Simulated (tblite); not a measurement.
C$_{5}$H$_{7}$FSn: saddle-point search

System: C$_{5}$H$_{7}$FSn.
Method: GFN2-xTB saddle search (eigenvector following) and harmonic vibrations, gas phase (tblite 0.8.0).

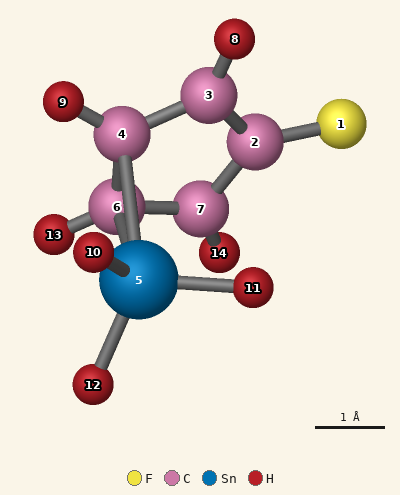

The structure as given in the input (ball-and-stick view, seen at a tilt; atoms are numbered from 1 in the order of the input). Sticks mark near contacts. Bond lengths as drawn: C–C 1.39 to 1.47 Å, C–F 1.34 Å, C–H 1.07 to 1.08 Å, C–Sn 2.44 to 2.47 Å and H–Sn 1.68 to 1.71 Å.

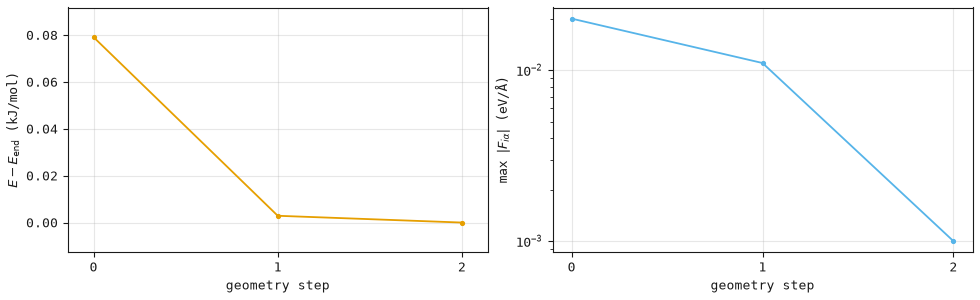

Progress of the saddle-point search, step by step (steps are counted from 0).

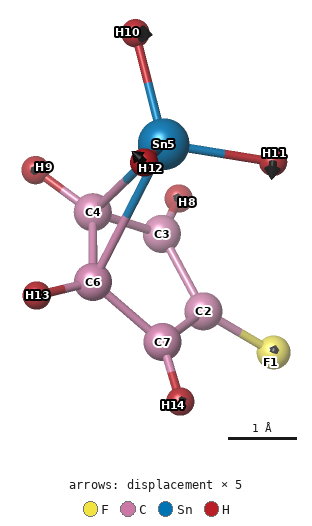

The starting structure with the displacements as black arrows, magnified 5 times (ball-and-stick view, seen at an oblique angle). The two geometries are laid on each other by the best rigid fit. Over 2 geometry steps the energy falls by 0.08 kJ/mol. Largest force component: 0.02 eV/Å at the start, 0.001 eV/Å at the end. The atom that moves furthest after the best rigid fit is H10 (0.064 Å). Largest moves by element: H 0.064 Å, F 0.024 Å, C 0.015 Å, Sn 0.014 Å. Among the contacts that change: C4–Sn5 2.444 → 2.456 Å, Sn5–C6 2.467 → 2.456 Å. (Atoms are counted from 1 in the order of the input.)

The input that produced these results follows, with the program's output.

## Input
```
{"job": {"xc": "GFN2-xTB", "basis": "xTB", "kind": "saddle"}, "charge": 0, "multiplicity": 1}
F      0.898665     1.346930     2.528464
C      0.713840     0.948451     1.260559
C     -0.209006     1.509754     0.390979
C     -0.102128     0.820791    -0.818573
Sn    -1.216711    -1.333798    -0.524226
C      0.960984    -0.181164    -0.653183
C      1.439058    -0.067872     0.647070
H     -0.863000     2.332651     0.603472
H     -0.435601     1.194570    -1.770584
H     -2.648961    -1.078044    -1.420761
H     -1.524490    -1.299737     1.124415
H     -0.722791    -2.902564    -0.988474
H      1.476512    -0.654202    -1.470010
H      2.233630    -0.635766     1.090851
```

The first line tells a small driver script what to run in tblite; the rest is the geometry in Å.

Run as:
```bash
OMP_NUM_THREADS=1 python <driver script> task.json out
```

## The program's output
```
step      E/eV     max force
  0    -572.11513   0.0226
  1    -572.11592   0.0129
  2    -572.11595   0.0014
lowest wavenumbers (cm-1): -250.1 91.6 156.2 215.9 319.8 327.9
```

## Trajectory as extended XYZ (Å, eV, eV/Å), 3 frames, from step=0 to step=2
```
14
Properties=species:S:1:pos:R:3:forces:R:3 step=0 energy=-572.11513
F     0.8987    1.3469    2.5285    0.0010   0.0010   0.0050
C     0.7138    0.9485    1.2606   -0.0120   0.0030  -0.0080
C    -0.2090    1.5098    0.3910    0.0100  -0.0200  -0.0030
C    -0.1021    0.8208   -0.8186    0.0050   0.0040   0.0090
Sn   -1.2167   -1.3338   -0.5242   -0.0030   0.0040  -0.0010
C     0.9610   -0.1812   -0.6532    0.0040  -0.0010  -0.0060
C     1.4391   -0.0679    0.6471    0.0030   0.0020   0.0050
H    -0.8630    2.3327    0.6035   -0.0100   0.0000   0.0010
H    -0.4356    1.1946   -1.7706    0.0050  -0.0060  -0.0080
H    -2.6490   -1.0780   -1.4208   -0.0120   0.0010   0.0100
H    -1.5245   -1.2997    1.1244    0.0050   0.0020  -0.0010
H    -0.7228   -2.9026   -0.9885   -0.0010   0.0080  -0.0070
H     1.4765   -0.6542   -1.4700    0.0060  -0.0040   0.0040
H     2.2336   -0.6358    1.0909    0.0000   0.0040  -0.0010
14
Properties=species:S:1:pos:R:3:forces:R:3 step=1 energy=-572.11592
F     0.8718    1.3498    2.5287    0.0000  -0.0010  -0.0040
C     0.7011    0.9489    1.2594   -0.0020   0.0020   0.0010
C    -0.2114    1.5131    0.3772    0.0020  -0.0020   0.0010
C    -0.0906    0.8266   -0.8289    0.0040  -0.0020   0.0020
Sn   -1.2040   -1.3403   -0.5226   -0.0110  -0.0050  -0.0020
C     0.9594   -0.1866   -0.6500    0.0020   0.0030  -0.0030
C     1.4284   -0.0691    0.6564    0.0000   0.0010  -0.0030
H    -0.8662    2.3374    0.5828    0.0010  -0.0010   0.0000
H    -0.4226    1.1890   -1.7857    0.0010   0.0000   0.0020
H    -2.6684   -1.0485   -1.3588    0.0110  -0.0030   0.0060
H    -1.4606   -1.3223    1.1358   -0.0020  -0.0020  -0.0050
H    -0.7440   -2.9042   -1.0419   -0.0030   0.0070   0.0030
H     1.4895   -0.6554   -1.4603   -0.0020   0.0010   0.0030
H     2.2176   -0.6382    1.1079   -0.0010   0.0010  -0.0010
14
Properties=species:S:1:pos:R:3:forces:R:3 step=2 energy=-572.11595
F     0.8752    1.3500    2.5284    0.0000   0.0000   0.0000
C     0.7029    0.9492    1.2594    0.0000   0.0000   0.0000
C    -0.2108    1.5132    0.3786    0.0000   0.0000   0.0000
C    -0.0915    0.8267   -0.8276    0.0000   0.0000  -0.0010
Sn   -1.2049   -1.3405   -0.5224    0.0010   0.0000  -0.0010
C     0.9589   -0.1862   -0.6503   -0.0010   0.0000   0.0000
C     1.4294   -0.0687    0.6554    0.0000   0.0000   0.0010
H    -0.8656    2.3373    0.5851    0.0000   0.0000   0.0000
H    -0.4244    1.1895   -1.7840    0.0000   0.0000   0.0000
H    -2.6640   -1.0515   -1.3648   -0.0010   0.0000   0.0000
H    -1.4696   -1.3219    1.1337    0.0000   0.0000   0.0010
H    -0.7426   -2.9041   -1.0362    0.0000   0.0000   0.0000
H     1.4878   -0.6550   -1.4611    0.0000   0.0000   0.0000
H     2.2192   -0.6379    1.1059    0.0000   0.0000   0.0000
```

## Results in brief

```json
{"quantity": "outcome", "value": "converged"}
{"quantity": "total energy", "value": "−572.1160 eV"}
{"quantity": "point group", "value": "Cs"}
{"quantity": "hardware", "value": "1 CPU thread, shared host"}
{"quantity": "wall time", "value": "1.7 s"}
{"quantity": "peak memory", "value": "0.19 GiB"}
```

Hardware used: one thread of Arm Neoverse V2. The machine was shared with other jobs.
